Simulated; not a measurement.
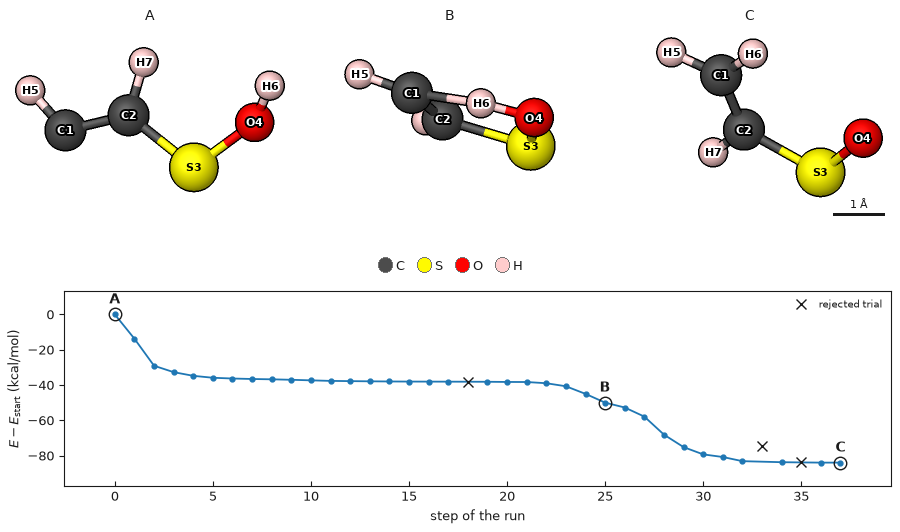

Frames of a relaxation of C2H3OS (charge −1), marked on the history of the run. The picture is a ball-and-stick view, seen at a tilt.



All numbers below come from RKS PBE-D4/def2-SVPD.

Input file:
```yaml
crystal:
  periodic: [false, false, false]
  atoms:
    - {symbol: C, position_ang: [-0.122184, 1.141477, -0.417668]}
    - {symbol: C, position_ang: [0.171134, -0.117331, -0.010659]}
    - {symbol: S, position_ang: [-0.800563, -1.285759, 0.787642]}
    - {symbol: O, position_ang: [0.054982, -2.557109, 1.009844]}
    - {symbol: H, position_ang: [0.626183, 1.748532, -0.914808]}
    - {symbol: H, position_ang: [0.878109, -2.912502, 1.380058]}
    - {symbol: H, position_ang: [1.171965, -0.515635, -0.189106]}
basis:
  gaussian: {orbitals: def2-SVPD}
total_charge: -1
hamiltonian: {xc: pbe, dispersion: d4}
relax: {f_tol: 0.03, max_steps: 250}
```

Launched with:
```bash
dft run in.yaml --threads 2 --pin off --events-out ev --progress --plain --max-ram 4352MiB
```

What happens along the run?

After 34 accepted moves (37 points after the start) the energy has fallen by 83.9 kcal/mol. The largest force component goes from 5.7 to 0.02 eV/Å. The line search rejected the trial steps at points 18, 33, 35 of the run, counted from 0. The atom that moves furthest after the best rigid fit is H6 (2.40 Å). Largest moves by element: H 2.40 Å, C 1.80 Å, S 0.77 Å, O 0.41 Å. Some distances before and after: C1–H6 4.546 → 1.100 Å, O4–H6 0.970 → 2.749 Å, S3–O4 1.548 → 1.591 Å, C2–S3 1.717 → 1.741 Å. New bonds form, among them: C1–H6 (4.55 → 1.10 Å). Bonds break, among them: O4–H6 (0.97 → 2.75 Å). Bond angles that change, for instance: C1–C2–S3 130.5° → 128.0°, C1–C2–H7 119.2° → 121.4°. The run took 57 s on 2 threads of Arm Neoverse V2, on a shared host. From step 0 to 25: H7 moves most (2.02 Å), energy −49.9 kcal/mol. From step 25 to 37: H6 moves most (0.99 Å), energy −34.0 kcal/mol.

| step | E − E(0), kcal/mol | largest force component, eV/Å | note |
| --- | --- | --- | --- |
| 0 | 0.00 | 5.6973 |  |
| 1 | -13.74 | 4.3422 |  |
| 2 | -29.05 | 2.0410 |  |
| 3 | -32.68 | 1.1930 |  |
| 4 | -34.76 | 0.8060 |  |
| 5 | -35.85 | 0.3978 |  |
| 6 | -36.28 | 0.3100 |  |
| 7 | -36.55 | 0.1652 |  |
| 8 | -36.73 | 0.2389 |  |
| 9 | -37.00 | 0.6245 |  |
| 10 | -37.32 | 0.6105 |  |
| 11 | -37.63 | 0.5447 |  |
| 13 | -37.87 | 0.3734 |  |
| 14 | -37.96 | 0.2150 |  |
| 16 | -38.04 | 0.1904 |  |
| 17 | -38.07 | 0.2268 |  |
| 19 | -38.13 | 0.1226 |  |
| 20 | -38.23 | 0.1815 |  |
| 21 | -38.26 | 0.6961 |  |
| 23 | -40.67 | 1.2131 |  |
| 24 | -44.98 | 1.1912 |  |
| 26 | -52.70 | 0.9503 |  |
| 27 | -57.85 | 1.2931 |  |
| 28 | -68.06 | 1.1656 |  |
| 30 | -79.25 | 0.8472 |  |
| 31 | -80.73 | 0.7143 |  |
| 33 | -74.50 | 3.7002 | rejected |
| 34 | -83.68 | 0.2425 |  |
| 36 | -83.91 | 0.0731 |  |
| 37 | -83.92 | 0.0203 |  |
